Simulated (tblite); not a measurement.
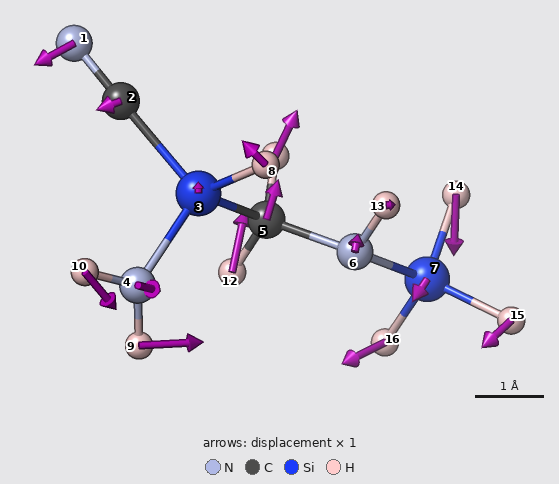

This is a relaxation of C2H9N3Si2. The starting structure is drawn; purple arrows show the displacements, at their true length. The two geometries are superimposed by the best rigid fit.

A ball-and-stick model, seen from a free direction.

These are results of tblite 0.8.0, GFN2-xTB geometry optimisation, gas phase, not measurements. 

Question: Which element moves most?

Answer: Hydrogen: up to 0.99 Å, against 0.72 Å for nitrogen.

Question: Describe the change and its energy.

Answer: An H atom moves most after the best rigid fit: 0.99 Å. Largest moves by element: H 0.99 Å, N 0.72 Å, C 0.63 Å, Si 0.43 Å. Near-neighbour distances that change, for instance: N–Si 1.778 → 1.717 Å, H–N 1.052 → 1.008 Å, C–Si 1.869 → 1.905 Å, C–Si 1.835 → 1.870 Å. Among the angles between lasting bonds that change: C–N–Si 112.4° → 124.1°, N–Si–H 108.2° → 117.8°, N–Si–C 114.7° → 106.0°. Among other motions, groups turn about C–Si by about 25°. Over 120 geometry steps the energy falls by 0.485 eV. The run took 1.5 s on 1 thread of Arm Neoverse N1 (shared host).
